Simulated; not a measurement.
Pu³⁺ (Z = 94, 91 electrons) in the configuration [Rn] 5f5. Level of theory: scalar-relativistic Kohn-Sham, SCAN, spin-unpolarised, spherical densities, finite nucleus. Computed with the in-house radial solver.

```
Z 94
configuration [Rn] 5f5
relativity scalar-relativistic
functional scan,scan
spin unpolarised
nucleus finite rms 5.8948 fm
c 137.035999084
```

Wanted: the electron density ρ(r) on a logarithmic scale.

The density falls from 3.0×10⁶ electrons/bohr³ at the inner end (r = 0.00053 bohr) to 0.001 at r = 3.51 bohr, a common measure of the size of an atom or ion. The steps in the slope mark the shells; the radial density has its minima at 0.017, 0.073 and 0.20 bohr.

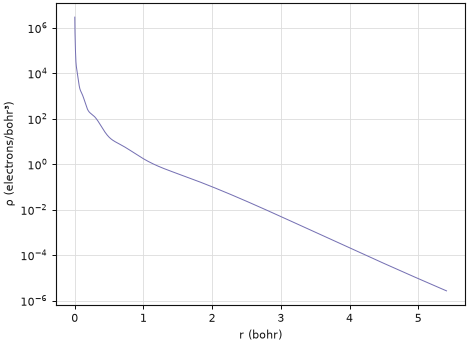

Timing: the run behind this took 0.15 s of wall time on one thread (processor not recorded).
